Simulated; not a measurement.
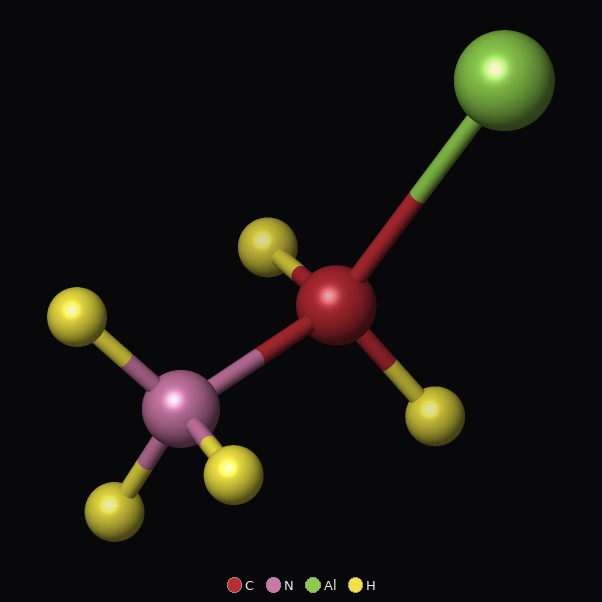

Charge +1, singlet. The geometry was computed by an optimisation with PBE0-D4/def2-TZVP. No frequency run is at hand to confirm it as a minimum. Level of theory: RKS B3LYP-D4/def2-TZVPP.

Predict the main results.

The species is CH₅AlN⁺.
- dispersion correction: −18.4 kJ/mol

The B3LYP-D4/def2-TZVPP run behind this (8 atoms in its input) needed 0.85 s of wall time on 2 threads of AMD EPYC 9R45. The host was shared, and the program was a development build.
